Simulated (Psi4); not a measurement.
## Run report: TiHOF3, single-point calculation

The run: single-point calculation of TiHOF3. Method and program: r2SCAN/def2-SVP, RKS (Psi4 1.11).

The geometry comes from this level: PBE0-D4/def2-TZVP.

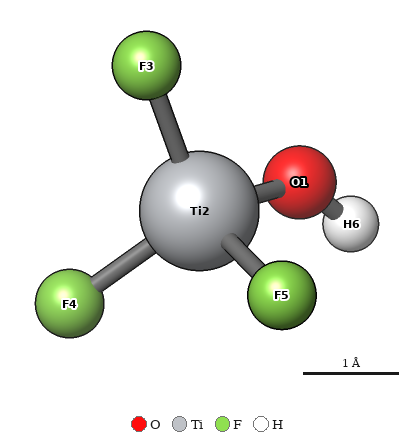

Fig. 1: The structure as given in the input (ball-and-stick view, seen at an oblique angle; atoms are numbered from 1 in the order of the input). Sticks mark near contacts.

Input file (run.py):
```python
import psi4

psi4.set_memory(1600000000)
psi4.set_num_threads(1)
psi4.core.set_output_file('psi4.out', False)

geom = psi4.geometry("""
0 1
O     -0.850000     0.554100     0.860000
Ti     0.347100    -0.222700    -0.172700
F      1.621000    -0.884700     0.826900
F     -0.409700    -1.495500    -1.105300
F      1.008200     0.944500    -1.296700
H     -1.674500     1.040400     0.841700
units angstrom
symmetry c1
""")

psi4.set_options({
    'basis': 'def2-SVP',
    'scf_type': 'df',
    'guess': 'modhuckel',
})

e_tot = psi4.energy("r2scan")
print('E =', round(e_tot, 9))
for k, v in sorted(psi4.core.scalar_variables().items()):
    print(f'{k:45s} {v:18.10f}')
```

Run as:
```bash
python run.py
```

Output:
```
=> Loading Basis Set <=

    Name: DEF2-SVP
    Role: ORBITAL
    Keyword: BASIS

         ---------------------------------------------------------
                                   SCF
                              RKS Reference
                        1 Threads,   1525 MiB Core
         ---------------------------------------------------------

  ==> Geometry <==

    Molecular point group: c1
    Full point group: C1

    Geometry (in Angstrom), charge = 0, multiplicity = 1:

       Center              X                  Y                   Z               Mass
    ------------   -----------------  -----------------  -----------------  -----------------
         O           -1.206932124880     0.784060111717     1.053537324483    15.994914619570
         TI          -0.009832124880     0.007260111717     0.020837324483    47.947941980000
         F            1.264067875120    -0.654739888283     1.020437324483    18.998403162730
         F           -0.766632124880    -1.265539888283    -0.911762675517    18.998403162730
         F            0.651267875120     1.174460111717    -1.103162675517    18.998403162730
         H           -2.031432124880     1.270360111717     1.035237324483     1.007825032230

  Running in c1 symmetry.

  Rotational constants: A =      0.11124  B =      0.10888  C =      0.10855 [cm^-1]
  Rotational constants: A =   3334.86563  B =   3264.01139  C =   3254.38211 [MHz]
  Nuclear repulsion =  330.323335047761248

  Charge       = 0
  Multiplicity = 1
  Electrons    = 58
  Nalpha       = 29
  Nbeta        = 29

  ==> Algorithm <==

  SCF Algorithm Type is DF.
  DIIS enabled.
  MOM disabled.
  Fractional occupation disabled.
  Guess Type is MODHUCKEL.
  Energy threshold   = 1.00e-06
  Density threshold  = 1.00e-06
  Integral threshold = 1.00e-12

  ==> Primary Basis <==

  Basis Set: DEF2-SVP
    Blend: DEF2-SVP
    Number of shells: 38
    Number of basis functions: 92
    Number of Cartesian functions: 101
    Spherical Harmonics?: true
    Max angular momentum: 3

  ==> DFT Potential <==

   => LibXC <=

    Version 7.1.2

   => Composite Functional: R2SCAN <=

    r2SCAN Meta-GGA XC Functional  (0.1021/acs.jpclett.0c02405)

    Deriv               =              1
    GGA                 =           TRUE
    Meta                =           TRUE

    Exchange Hybrid     =          FALSE
    MP2 Hybrid          =          FALSE

   => Exchange Functionals <=

    1.0000   XC_MGGA_X_R2SCAN

   => Correlation Functionals <=

    1.0000   XC_MGGA_C_R2SCAN

   => LibXC Density Thresholds  <==

    XC_MGGA_C_R2SCAN:  1.00E-15
    XC_MGGA_X_R2SCAN:  1.00E-11

   => Molecular Quadrature <=

    Radial Scheme          =       TREUTLER
    Pruning Scheme         =           NONE
    Nuclear Scheme         =       TREUTLER

    Blocking Scheme        =         OCTREE
    BS radius alpha        =              1
    Pruning alpha          =              1
    Radial Points          =             75
    Spherical Points       =            302
    Total Points           =         131621
    Total Blocks           =           1027
    Max Points             =            256
    Max Functions          =             89
    Weights Tolerance      =       1.00E-15

   => Loading Basis Set <=

    Name: (DEF2-SVP AUX)
    Role: JKFIT
    Keyword: DF_BASIS_SCF

  ==> Integral Setup <==

  DFHelper Memory: AOs need 0.041 GiB; user supplied 0.525 GiB.
  SCF_SUBTYPE=INCORE selected. In-core MEM_DF algorithm will be used.
  Using in-core AOs.

  ==> MemDFJK: Density-Fitted J/K Matrices <==

    J tasked:                   Yes
    K tasked:                    No
    wK tasked:                   No
    Memory [MiB]:               538
    Algorithm:                 Core
    Schwarz Cutoff:           1E-12
    Mask sparsity (%):       2.7174
    Fitting Condition:        1E-10

   => Auxiliary Basis Set <=

  Basis Set: (DEF2-SVP AUX)
    Blend: DEF2-UNIVERSAL-JKFIT
    Number of shells: 164
    Number of basis functions: 590
    Number of Cartesian functions: 769
    Spherical Harmonics?: true
    Max angular momentum: 6

  Cached 100.0% of DFT collocation blocks in 0.592 [GiB].

  Minimum eigenvalue in the overlap matrix is 2.5139505660E-02.
  Reciprocal condition number of the overlap matrix is 6.7033325149E-03.
    Using symmetric orthogonalization.

  ==> Pre-Iterations <==

   -------------------------------------------------------
    Irrep   Nso     Nmo     Nalpha   Nbeta   Ndocc  Nsocc
   -------------------------------------------------------
     A         92      92      29      29      29       0
   -------------------------------------------------------
    Total      92      92      29      29      29       0
   -------------------------------------------------------

  ==> Iterations <==

                           Total Energy        Delta E     RMS |[F,P]|

   @DF-RKS iter   1: -1223.46654649015159   -1.22347e+03   2.33325e-02 DIIS/ADIIS
   @DF-RKS iter   2: -1204.15231018171198    1.93142e+01   6.57398e-02 DIIS/ADIIS
   @DF-RKS iter   3: -1224.17470843034971   -2.00224e+01   1.08091e-02 DIIS/ADIIS
   @DF-RKS iter   4: -1223.86608826812449    3.08620e-01   1.44134e-02 DIIS/ADIIS
   @DF-RKS iter   5: -1224.48417488406494   -6.18087e-01   3.46733e-03 DIIS/ADIIS
   @DF-RKS iter   6: -1224.50883526314828   -2.46604e-02   2.33901e-03 DIIS/ADIIS
   @DF-RKS iter   7: -1224.52423085458372   -1.53956e-02   7.86126e-04 DIIS/ADIIS
   @DF-RKS iter   8: -1224.52630088168780   -2.07003e-03   1.78219e-04 DIIS/ADIIS
   @DF-RKS iter   9: -1224.52642577598840   -1.24894e-04   2.93165e-05 DIIS
   @DF-RKS iter  10: -1224.52642822684743   -2.45086e-06   1.78449e-05 DIIS
   @DF-RKS iter  11: -1224.52642911143698   -8.84590e-07   5.81461e-06 DIIS
   @DF-RKS iter  12: -1224.52642924169822   -1.30261e-07   5.80783e-07 DIIS
  Energy and wave function converged.

  ==> Post-Iterations <==

   Electrons on quadrature grid:
      Ntotal   =   58.0000609213 ; deviation = 6.092e-05

    Orbital Energies [Eh]
    ---------------------

    Doubly Occupied:

       1A   -178.546588     2A    -24.494165     3A    -24.494079
       4A    -24.492014     5A    -19.869701     6A    -18.998507
       7A    -16.571602     8A    -16.571367     9A    -16.570737
      10A     -2.405609    11A     -1.532988    12A     -1.531791
      13A     -1.527817    14A     -1.093328    15A     -1.083123
      16A     -1.081084    17A     -0.951461    18A     -0.500130
      19A     -0.427882    20A     -0.426331    21A     -0.414959
      22A     -0.409506    23A     -0.408763    24A     -0.391797
      25A     -0.380648    26A     -0.380521    27A     -0.371102
      28A     -0.335144    29A     -0.329449

    Virtual:

      30A     -0.123574    31A     -0.117804    32A     -0.079510
      33A     -0.069936    34A     -0.069617    35A      0.005147
      36A      0.089649    37A      0.154467    38A      0.192546
      39A      0.192836    40A      0.226144    41A      0.543372
      42A      0.612433    43A      0.613341    44A      0.618963
      45A      0.634718    46A      0.705274    47A      0.943147
      48A      0.958742    49A      1.054976    50A      1.096332
      51A      1.133398    52A      1.136405    53A      1.140221
      54A      1.148755    55A      1.184826    56A      1.254602
      57A      1.308164    58A      1.341247    59A      1.397443
      60A      1.423041    61A      1.448910    62A      1.531095
      63A      1.584682    64A      1.593932    65A      1.606364
      66A      1.617502    67A      1.627058    68A      1.693321
      69A      1.725174    70A      1.732196    71A      1.811015
      72A      2.283062    73A      2.690875    74A      2.691607
      75A      2.964351    76A      2.984856    77A      3.046559
      78A      3.046893    79A      3.047702    80A      3.078718
      81A      3.082726    82A      3.095448    83A      3.101196
      84A      3.129949    85A      3.218078    86A      3.286016
      87A      3.287397    88A      3.306594    89A      3.309720
      90A      3.314212    91A      3.318899    92A      3.800700

    Final Occupation by Irrep:
              A
    DOCC [    29 ]
    NA   [    29 ]
    NB   [    29 ]

  @DF-RKS Final Energy: -1224.52642924169822

   => Energetics <=

    Nuclear Repulsion Energy =            330.3233350477612476
    One-Electron Energy =               -2344.1668977144663586
    Two-Electron Energy =                 871.6057524049966787
    DFT Exchange-Correlation Energy =     -82.2886189799897636
    Empirical Dispersion Energy =           0.0000000000000000
    VV10 Nonlocal Energy =                  0.0000000000000000
    Total Energy =                      -1224.5264292416982244

Computation Completed

Properties will be evaluated at   0.000000,   0.000000,   0.000000 [a0]

Properties computed using the SCF density matrix

 Multipole Moments:

 ------------------------------------------------------------------------------------
     Multipole            Electronic (a.u.)      Nuclear  (a.u.)        Total (a.u.)
 ------------------------------------------------------------------------------------

 L = 1.  Multiply by 2.5417464519 to convert [e a0] to [Debye]
 Dipole X            :          2.1222454           -2.9571630           -0.8349176
 Dipole Y            :         -1.3630396            1.8711813            0.5081416
 Dipole Z            :         -1.6258597            1.8359914            0.2101317
 Magnitude           :                                                    0.9997253

 ------------------------------------------------------------------------------------

	total time  =          7 seconds =       0.12 minutes
```

Standard output:
```
E = -1224.526429242
CURRENT ENERGY                                  -1224.5264292417
CURRENT REFERENCE ENERGY                        -1224.5264292417
DD SOLVATION ENERGY                                 0.0000000000
DFT FUNCTIONAL TOTAL ENERGY                     -1224.5264292417
DFT TOTAL ENERGY                                -1224.5264292417
DFT VV10 ENERGY                                     0.0000000000
DFT XC ENERGY                                     -82.2886189800
GRID ELECTRONS ALPHA                               29.0000304607
GRID ELECTRONS BETA                                29.0000304607
GRID ELECTRONS TOTAL                               58.0000609213
NUCLEAR REPULSION ENERGY                          330.3233350478
ONE-ELECTRON ENERGY                             -2344.1668977145
PCM POLARIZATION ENERGY                             0.0000000000
PE ENERGY                                           0.0000000000
SCF ITERATION ENERGY                            -1224.5264292417
SCF ITERATIONS                                     12.0000000000
SCF TOTAL ENERGY                                -1224.5264292417
TWO-ELECTRON ENERGY                               871.6057524050
XC GRID RADIAL POINTS                              75.0000000000
XC GRID SPHERICAL POINTS                          302.0000000000
XC GRID TOTAL POINTS                           131621.0000000000
```

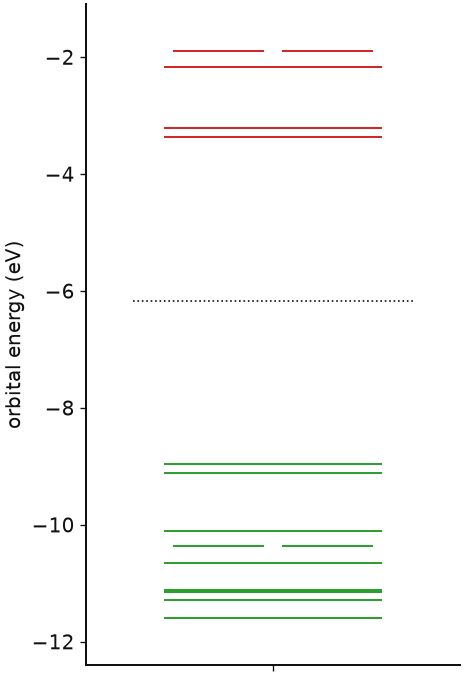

Fig. 2: Orbital energies near the frontier; the dotted line parts filled from empty levels, and levels within 0.02 eV of each other stand side by side. Highest filled −8.96 eV, lowest empty −3.36 eV, 5.60 eV apart.

Key numbers:

```tsv
quantity	value
outcome	converged
total energy	−1224.526429 hartree
basis functions	92
HOMO	−8.96 eV
LUMO	−3.36 eV
dipole moment	2.54 D
hardware	1 thread of Intel Xeon (Sapphire Rapids), 16 GiB of memory available, shared host
wall time	8.4 s
peak memory	0.87 GiB
```
